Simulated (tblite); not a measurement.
# C21H15B: geometry relaxation (part 1 of 3)

C21H15B, computed with GFN2-xTB geometry optimisation, gas phase (tblite 0.8.0).

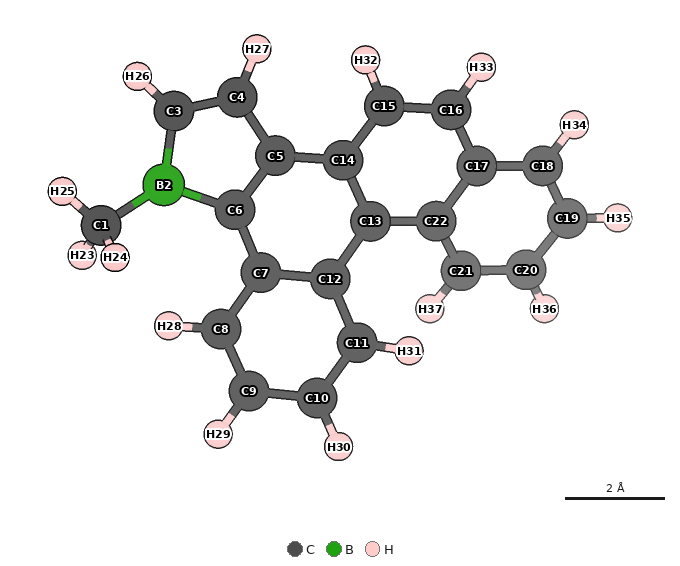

Figure 1. The input geometry (ball-and-stick view, seen at a tilt; atoms are numbered from 1 in the order of the input). Bond lengths as drawn: B–C 1.56 to 1.60 Å, C–C 1.33 to 1.47 Å and C–H 1.07 to 1.11 Å.

Input file
```
{"job": {"kind": "relax", "xc": "GFN2-xTB", "basis": "xTB"}, "charge": 0, "multiplicity": 1}
C      4.765800    -0.772800    -0.415800
B      3.286600    -1.364200    -0.521300
C      2.952500    -2.858100    -0.235300
C      1.651500    -2.948100     0.023700
C      1.001400    -1.632300     0.006800
C      1.913400    -0.639300    -0.302200
C      1.556500     0.719900    -0.259700
C      2.508100     1.745900    -0.434100
C      2.160700     3.072500    -0.216900
C      0.875000     3.396800     0.221000
C     -0.087200     2.398500     0.366000
C      0.196200     1.052500     0.033700
C     -0.798100     0.017600     0.114900
C     -0.346600    -1.332500     0.242300
C     -1.257700    -2.332400     0.618500
C     -2.603900    -2.046300     0.802900
C     -3.096800    -0.779100     0.479400
C     -4.483900    -0.556800     0.509100
C     -5.009000     0.650500     0.043200
C     -4.159000     1.613000    -0.499000
C     -2.782700     1.409400    -0.518300
C     -2.210000     0.248400     0.057800
H      4.974600    -0.126600    -1.288500
H      4.861000    -0.188400     0.520200
H      5.497500    -1.598500    -0.402800
H      3.632800    -3.688500    -0.229100
H      1.172000    -3.890800     0.257500
H      3.519600     1.532700    -0.720700
H      2.899700     3.854300    -0.341500
H      0.634100     4.425100     0.461200
H     -1.027900     2.689400     0.800400
H     -0.934300    -3.352700     0.791700
H     -3.274000    -2.840500     1.102700
H     -5.160200    -1.322100     0.866100
H     -6.077000     0.814300     0.047500
H     -4.577800     2.517100    -0.932800
H     -2.180100     2.134300    -1.048000
```

The first line tells a small driver script what to run in tblite; the rest is the geometry in Å.

Machine: 2 CPU threads, shared host.

Launched with:
```bash
OMP_NUM_THREADS=2 python <driver script> task.json out
```

Log
```
step      E/eV     max force
  0   -1463.96775    2.047
  1   -1464.10715    1.117
  2   -1464.15535    0.568
  3   -1464.18316    0.348
  4   -1464.19523    0.236
  5   -1464.20634    0.251
  6   -1464.21540    0.245
  7   -1464.22347    0.312
  8   -1464.23046    0.241
  9   -1464.23554    0.127
 10   -1464.23861    0.092
 11   -1464.24039    0.111
 12   -1464.24174    0.102
 13   -1464.24308    0.070
 14   -1464.24429    0.064
 15   -1464.24521    0.055
 16   -1464.24589    0.048
 17   -1464.24650    0.052
 18   -1464.24716    0.050
 19   -1464.24782    0.049
 20   -1464.24835    0.046
 21   -1464.24880    0.041
 22   -1464.24925    0.044
 23   -1464.24972    0.049
 24   -1464.25013    0.040
 25   -1464.25044    0.035
 26   -1464.25072    0.031
 27   -1464.25105    0.035
 28   -1464.25144    0.042
 29   -1464.25184    0.042
 30   -1464.25223    0.037
 31   -1464.25266    0.044
 32   -1464.25312    0.050
 33   -1464.25351    0.040
 34   -1464.25379    0.031
 35   -1464.25403    0.028
 36   -1464.25429    0.032
 37   -1464.25455    0.034
 38   -1464.25476    0.023
 39   -1464.25491    0.024
 40   -1464.25505    0.024
 41   -1464.25522    0.023
 42   -1464.25537    0.020
 43   -1464.25549    0.017
```

Trajectory as extended XYZ (Å, eV, eV/Å), 22 of the 24 frames kept, from step=0 to step=43
```
37
Properties=species:S:1:pos:R:3:forces:R:3 step=0 energy=-1463.96775
C     4.7658   -0.7728   -0.4158   -0.3480  -0.2780  -0.3320
B     3.2866   -1.3642   -0.5213    0.9190   0.4340   0.9180
C     2.9525   -2.8581   -0.2353    0.4630   0.1620  -0.5350
C     1.6515   -2.9481    0.0237   -0.2430  -0.6020   0.2980
C     1.0014   -1.6323    0.0068    0.0350   0.2770  -0.0640
C     1.9134   -0.6393   -0.3022    0.3810  -0.2540  -0.5320
C     1.5565    0.7199   -0.2597   -0.1980   0.1490   0.0020
C     2.5081    1.7459   -0.4341   -0.5350   0.9900   0.1870
C     2.1607    3.0725   -0.2169    0.1150  -0.6620  -0.1510
C     0.8750    3.3968    0.2210   -0.4790  -0.7040   0.0920
C    -0.0872    2.3985    0.3660    0.7840   0.5630  -0.2780
C     0.1962    1.0525    0.0337   -0.2180   0.4220   0.2760
C    -0.7981    0.0176    0.1149    0.4480  -0.3100  -0.0650
C    -0.3466   -1.3325    0.2423   -0.3440   0.4860   0.1050
C    -1.2577   -2.3324    0.6185   -1.8210  -0.3030   0.3410
C    -2.6039   -2.0463    0.8029    1.8180  -0.9350  -0.1080
C    -3.0968   -0.7791    0.4794   -0.5570   0.3790  -0.0140
C    -4.4839   -0.5568    0.5091   -0.4600   1.2410  -0.4730
C    -5.0090    0.6505    0.0432    0.3540  -0.8460   0.3350
C    -4.1590    1.6130   -0.4990    0.6420  -0.1360  -0.0750
C    -2.7827    1.4094   -0.5183   -0.6780  -0.0570   0.1860
C    -2.2100    0.2484    0.0578   -0.1280   0.4400  -0.2910
H     4.9746   -0.1266   -1.2885    0.1350  -0.2080   0.6060
H     4.8610   -0.1884    0.5202    0.0760  -0.2410  -0.6650
H     5.4975   -1.5985   -0.4028   -0.1640   0.5740   0.0210
H     3.6328   -3.6885   -0.2291   -0.0380  -0.2550  -0.0400
H     1.1720   -3.8908    0.2575   -0.2530   0.2570   0.0560
H     3.5196    1.5327   -0.7207    0.0460  -0.2520   0.0250
H     2.8997    3.8543   -0.3415   -0.0660  -0.0760  -0.0170
H     0.6341    4.4251    0.4612   -0.0120  -0.1430   0.0330
H    -1.0279    2.6894    0.8004   -0.2080  -0.1750  -0.0980
H    -0.9343   -3.3527    0.7917    0.1140   0.2250  -0.0980
H    -3.2740   -2.8405    1.1027   -0.0310   0.1530   0.0720
H    -5.1602   -1.3221    0.8661    0.1660  -0.0180  -0.0390
H    -6.0770    0.8143    0.0475    0.0310   0.0050   0.0530
H    -4.5778    2.5171   -0.9328    0.1130  -0.1980   0.0580
H    -2.1801    2.1343   -1.0480    0.1390  -0.1050   0.2110
37
Properties=species:S:1:pos:R:3:forces:R:3 step=1 energy=-1464.10715
C     4.7608   -0.7767   -0.4205   -0.0930  -0.1080  -0.1170
B     3.2997   -1.3580   -0.5082    0.3980   0.1240   0.7250
C     2.9591   -2.8558   -0.2430   -0.2300   0.0210  -0.2520
C     1.6480   -2.9567    0.0280    0.5040   0.1500   0.0020
C     1.0019   -1.6283    0.0059   -0.1810  -0.0520   0.0270
C     1.9189   -0.6430   -0.3098    0.2110   0.2190  -0.3820
C     1.5536    0.7220   -0.2596   -0.2050  -0.0360   0.0210
C     2.5005    1.7601   -0.4314    0.1150  -0.1760  -0.0800
C     2.1623    3.0630   -0.2190   -0.1340   0.3600   0.0290
C     0.8681    3.3868    0.2223    0.2300   0.1810  -0.0170
C    -0.0760    2.4065    0.3621   -0.3500   0.0860   0.0500
C     0.1930    1.0585    0.0377    0.1230  -0.0340   0.0950
C    -0.7917    0.0132    0.1140    0.0290   0.1930  -0.0600
C    -0.3515   -1.3256    0.2438   -0.1720  -0.1060   0.1140
C    -1.2838   -2.3367    0.6233    0.8520  -0.3280  -0.1440
C    -2.5780   -2.0597    0.8013   -1.0970   0.1910   0.0840
C    -3.1047   -0.7737    0.4792    0.2230   0.0750  -0.0170
C    -4.4904   -0.5391    0.5023    0.0280  -0.4070   0.1470
C    -5.0039    0.6384    0.0480   -0.2070   0.6240  -0.2590
C    -4.1498    1.6111   -0.5001   -0.2570  -0.1770   0.0470
C    -2.7924    1.4086   -0.5156    0.1670   0.1780  -0.0550
C    -2.2118    0.2547    0.0536   -0.2100  -0.1780   0.0140
H     4.9766   -0.1296   -1.2799    0.1360  -0.0750   0.3680
H     4.8621   -0.1919    0.5107    0.0730  -0.1670  -0.5310
H     5.4952   -1.5903   -0.4025   -0.0340   0.3660   0.0010
H     3.6323   -3.6922   -0.2297   -0.0040  -0.2280  -0.0670
H     1.1684   -3.8871    0.2583   -0.3510  -0.0420   0.1160
H     3.5202    1.5291   -0.7203   -0.2810  -0.1300   0.1050
H     2.8988    3.8532   -0.3417   -0.1490  -0.1540  -0.0030
H     0.6339    4.4231    0.4616    0.0220  -0.3030   0.0040
H    -1.0309    2.6869    0.7990    0.0650  -0.1940  -0.2120
H    -0.9327   -3.3495    0.7903    0.0720   0.1910  -0.0670
H    -3.2744   -2.8383    1.1037    0.0940   0.1910   0.0350
H    -5.1578   -1.3224    0.8655    0.2550   0.1830  -0.1170
H    -6.0766    0.8144    0.0482    0.2050  -0.0290   0.0540
H    -4.5762    2.5143   -0.9319    0.1270  -0.2400   0.0720
H    -2.1781    2.1328   -1.0450    0.0250  -0.1710   0.2700
37
Properties=species:S:1:pos:R:3:forces:R:3 step=2 energy=-1464.15535
C     4.7587   -0.7788   -0.4229    0.0230  -0.0490  -0.0400
B     3.3072   -1.3553   -0.4968    0.0790   0.0240   0.5620
C     2.9576   -2.8550   -0.2475    0.1380  -0.0780  -0.2060
C     1.6535   -2.9566    0.0288    0.0530   0.0970   0.0670
C     0.9998   -1.6282    0.0060    0.0890   0.0710  -0.0510
C     1.9225   -0.6410   -0.3159   -0.0270   0.0370  -0.2080
C     1.5506    0.7220   -0.2594    0.0090   0.0340  -0.0290
C     2.5004    1.7607   -0.4318   -0.0600  -0.1280  -0.0250
C     2.1610    3.0656   -0.2191   -0.0670   0.1260  -0.0030
C     0.8696    3.3870    0.2223    0.0920   0.1100   0.0030
C    -0.0781    2.4091    0.3619   -0.1650  -0.0340  -0.0190
C     0.1939    1.0592    0.0396    0.0230   0.0130   0.0850
C    -0.7901    0.0147    0.1131   -0.1670   0.1550  -0.0280
C    -0.3546   -1.3255    0.2455    0.0000  -0.1140   0.0570
C    -1.2784   -2.3416    0.6225   -0.0160   0.1060  -0.0670
C    -2.5863   -2.0600    0.8020   -0.1520   0.1870  -0.0690
C    -3.1036   -0.7717    0.4790    0.0160  -0.0680   0.0260
C    -4.4914   -0.5406    0.5028    0.0890  -0.0070  -0.0120
C    -5.0055    0.6436    0.0457   -0.0570   0.1390  -0.0580
C    -4.1512    1.6085   -0.4997   -0.1140  -0.0240  -0.0290
C    -2.7923    1.4106   -0.5158    0.0890  -0.0160   0.0480
C    -2.2148    0.2537    0.0530    0.0310  -0.0240  -0.0330
H     4.9786   -0.1311   -1.2737    0.1300   0.0120   0.2050
H     4.8632   -0.1946    0.5023    0.0830  -0.0750  -0.3670
H     5.4943   -1.5842   -0.4024    0.0660   0.2160  -0.0080
H     3.6321   -3.6957   -0.2306   -0.0720  -0.1210  -0.0850
H     1.1633   -3.8869    0.2599   -0.2390   0.0720   0.0730
H     3.5169    1.5268   -0.7189   -0.2010  -0.1310   0.0760
H     2.8968    3.8511   -0.3418   -0.0750  -0.0570  -0.0140
H     0.6342    4.4190    0.4618    0.0030  -0.1740   0.0270
H    -1.0307    2.6840    0.7961   -0.0390  -0.1340  -0.1550
H    -0.9315   -3.3465    0.7892    0.1500  -0.0470  -0.0320
H    -3.2733   -2.8356    1.1043   -0.0760   0.0350   0.0930
H    -5.1542   -1.3202    0.8640    0.1410   0.0680  -0.0610
H    -6.0740    0.8140    0.0491    0.0570   0.0180   0.0410
H    -4.5743    2.5108   -0.9309    0.0880  -0.1630   0.0370
H    -2.1774    2.1305   -1.0411    0.0790  -0.0740   0.1990
37
Properties=species:S:1:pos:R:3:forces:R:3 step=3 energy=-1464.18316
C     4.7577   -0.7813   -0.4254    0.0800  -0.0050  -0.0050
B     3.3139   -1.3528   -0.4775   -0.1640  -0.0910   0.2930
C     2.9608   -2.8562   -0.2551   -0.0010  -0.0830  -0.0300
C     1.6567   -2.9554    0.0312    0.0180   0.0600   0.0240
C     1.0009   -1.6261    0.0048    0.0930   0.0510  -0.0480
C     1.9242   -0.6397   -0.3242   -0.1010  -0.0040  -0.0320
C     1.5491    0.7230   -0.2599    0.0460   0.0110  -0.0480
C     2.4980    1.7598   -0.4323   -0.1520   0.0210   0.0180
C     2.1591    3.0684   -0.2195   -0.0260  -0.1290  -0.0240
C     0.8715    3.3884    0.2226   -0.0850  -0.1080   0.0090
C    -0.0813    2.4105    0.3609    0.0990  -0.0570  -0.0800
C     0.1945    1.0606    0.0428   -0.0560   0.0190   0.0330
C    -0.7923    0.0182    0.1119   -0.0710  -0.0730   0.0220
C    -0.3565   -1.3272    0.2477    0.0920   0.1020  -0.0380
C    -1.2796   -2.3419    0.6213   -0.1090   0.1120  -0.0290
C    -2.5903   -2.0575    0.8006    0.0510   0.0390  -0.0420
C    -3.1037   -0.7717    0.4794   -0.0450   0.0130  -0.0230
C    -4.4906   -0.5393    0.5019    0.0950   0.1490  -0.0670
C    -5.0068    0.6476    0.0440    0.0540  -0.1370   0.0530
C    -4.1532    1.6066   -0.5003    0.1260  -0.0110  -0.0320
C    -2.7914    1.4110   -0.5144   -0.0700  -0.0990   0.0950
C    -2.2156    0.2536    0.0514    0.0560   0.0120  -0.0120
H     4.9827   -0.1319   -1.2653    0.1080   0.1070  -0.0040
H     4.8657   -0.1979    0.4892    0.1100   0.0820  -0.0800
H     5.4951   -1.5757   -0.4025    0.1940   0.0110  -0.0180
H     3.6304   -3.7004   -0.2330   -0.0510  -0.1100  -0.1060
H     1.1553   -3.8848    0.2623   -0.1280   0.1730   0.0320
H     3.5110    1.5224   -0.7166   -0.0980  -0.1280   0.0390
H     2.8941    3.8488   -0.3422    0.0150   0.0440  -0.0270
H     0.6343    4.4130    0.4625   -0.0330   0.0360   0.0640
H    -1.0318    2.6794    0.7912   -0.1540  -0.0630  -0.0880
H    -0.9274   -3.3458    0.7878    0.0990  -0.0300  -0.0310
H    -3.2746   -2.8333    1.1068   -0.0950   0.0260   0.0870
H    -5.1492   -1.3177    0.8619    0.0510  -0.0080  -0.0210
H    -6.0715    0.8143    0.0504   -0.0780   0.0490   0.0320
H    -4.5713    2.5052   -0.9295    0.0120   0.0010  -0.0400
H    -2.1751    2.1276   -1.0346    0.1200   0.0170   0.1270
37
Properties=species:S:1:pos:R:3:forces:R:3 step=4 energy=-1464.19523
C     4.7583   -0.7828   -0.4269    0.0720  -0.0020   0.0040
B     3.3149   -1.3530   -0.4628   -0.1480  -0.0830   0.0950
C     2.9613   -2.8579   -0.2593    0.0660  -0.1050   0.0520
C     1.6597   -2.9538    0.0326   -0.1540   0.0040   0.0300
C     1.0024   -1.6244    0.0036    0.0450   0.0350  -0.0280
C     1.9238   -0.6388   -0.3292   -0.0690  -0.0190   0.0600
C     1.5486    0.7235   -0.2609   -0.0540  -0.0030  -0.0280
C     2.4945    1.7601   -0.4322   -0.0620  -0.0290  -0.0070
C     2.1576    3.0676   -0.2201   -0.0100  -0.0500  -0.0110
C     0.8709    3.3868    0.2229   -0.0580  -0.0290   0.0030
C    -0.0811    2.4106    0.3591   -0.0250  -0.0880  -0.0200
C     0.1938    1.0616    0.0450   -0.0300  -0.0720  -0.0350
C    -0.7939    0.0184    0.1117    0.0000  -0.0400   0.0280
C    -0.3562   -1.3258    0.2482    0.0810   0.0460  -0.0540
C    -1.2803   -2.3413    0.6201   -0.1440   0.1210  -0.0120
C    -2.5931   -2.0561    0.7996    0.1930  -0.0330  -0.0330
C    -3.1042   -0.7709    0.4790    0.0120   0.0210  -0.0430
C    -4.4888   -0.5366    0.5006    0.0200   0.0600  -0.0210
C    -5.0067    0.6478    0.0438    0.0240  -0.0890   0.0340
C    -4.1518    1.6051   -0.5010    0.0450   0.0140  -0.0200
C    -2.7924    1.4099   -0.5123    0.0440  -0.0430   0.0420
C    -2.2156    0.2534    0.0506    0.0500  -0.0290   0.0300
H     4.9865   -0.1305   -1.2611    0.0740   0.1220  -0.0930
H     4.8689   -0.1981    0.4813    0.1250   0.1570   0.0760
H     5.4988   -1.5712   -0.4029    0.2240  -0.0700  -0.0250
H     3.6289   -3.7049   -0.2360   -0.0630  -0.0740  -0.1150
H     1.1490   -3.8808    0.2642   -0.0640   0.2160   0.0080
H     3.5064    1.5180   -0.7147   -0.0730  -0.1080   0.0250
H     2.8930    3.8483   -0.3429    0.0050   0.0310  -0.0250
H     0.6338    4.4107    0.4640   -0.0370   0.0570   0.0630
H    -1.0350    2.6760    0.7872   -0.1070  -0.0480  -0.0940
H    -0.9239   -3.3454    0.7864    0.0560   0.0120  -0.0350
H    -3.2765   -2.8313    1.1094   -0.0940   0.0250   0.0770
H    -5.1456   -1.3165    0.8604    0.0350  -0.0110  -0.0150
H    -6.0715    0.8152    0.0517   -0.0680   0.0450   0.0270
H    -4.5696    2.5026   -0.9295   -0.0010   0.0430  -0.0610
H    -2.1719    2.1263   -1.0290    0.0890   0.0130   0.1220
37
Properties=species:S:1:pos:R:3:forces:R:3 step=5 energy=-1464.20634
C     4.7601   -0.7843   -0.4284    0.0800   0.0210   0.0270
B     3.3137   -1.3545   -0.4473   -0.0010  -0.0460  -0.0960
C     2.9628   -2.8616   -0.2621   -0.1070  -0.0570   0.1520
C     1.6596   -2.9522    0.0345   -0.0520   0.0340  -0.0260
C     1.0040   -1.6225    0.0021   -0.0300  -0.0170   0.0100
C     1.9227   -0.6380   -0.3327    0.0000  -0.0150   0.1240
C     1.5463    0.7237   -0.2622   -0.0620  -0.0320  -0.0200
C     2.4907    1.7591   -0.4326   -0.0460   0.0020  -0.0050
C     2.1559    3.0670   -0.2207    0.0070  -0.0340  -0.0040
C     0.8699    3.3857    0.2231   -0.0980  -0.0270   0.0100
C    -0.0827    2.4089    0.3574   -0.0220  -0.0500  -0.0020
C     0.1931    1.0605    0.0461   -0.0560  -0.0520  -0.0700
C    -0.7950    0.0183    0.1120    0.0670  -0.0540   0.0250
C    -0.3547   -1.3241    0.2476    0.0050   0.0030  -0.0560
C    -1.2820   -2.3389    0.6185    0.0100   0.0150  -0.0070
C    -2.5936   -2.0552    0.7983    0.1080  -0.0610   0.0060
C    -3.1036   -0.7696    0.4777    0.0100  -0.0340  -0.0270
C    -4.4870   -0.5344    0.4995   -0.0010   0.0040   0.0000
C    -5.0067    0.6478    0.0437   -0.0110  -0.0280   0.0090
C    -4.1507    1.6038   -0.5019    0.0430   0.0280  -0.0110
C    -2.7915    1.4086   -0.5099    0.0340  -0.0100   0.0200
C    -2.2151    0.2522    0.0506    0.0460   0.0060   0.0350
H     4.9916   -0.1269   -1.2588    0.0180   0.0720  -0.1100
H     4.8743   -0.1952    0.4755    0.1270   0.1630   0.1420
H     5.5065   -1.5682   -0.4038    0.1760  -0.0720  -0.0310
H     3.6262   -3.7107   -0.2411   -0.0430  -0.0830  -0.1120
H     1.1417   -3.8729    0.2660   -0.0660   0.1460   0.0090
H     3.5004    1.5118   -0.7124   -0.0130  -0.0960   0.0000
H     2.8917    3.8481   -0.3439   -0.0080   0.0120  -0.0200
H     0.6327    4.4092    0.4666   -0.0380   0.0520   0.0540
H    -1.0396    2.6717    0.7813   -0.0820  -0.0310  -0.0820
H    -0.9198   -3.3442    0.7844   -0.0030   0.0900  -0.0410
H    -3.2798   -2.8286    1.1132   -0.0410   0.0590   0.0460
H    -5.1413   -1.3152    0.8586    0.0040  -0.0360   0.0030
H    -6.0723    0.8169    0.0534   -0.0290   0.0340   0.0220
H    -4.5680    2.5007   -0.9307   -0.0030   0.0620  -0.0680
H    -2.1674    2.1251   -1.0212    0.0760   0.0300   0.0950
```

Run time: the GFN2-xTB geometry optimisation behind this (37 atoms in its input) took 1.4 s of wall time on 2 threads of AMD EPYC 7R43, with a peak memory of 0.18 GiB. The machine was shared with other jobs.
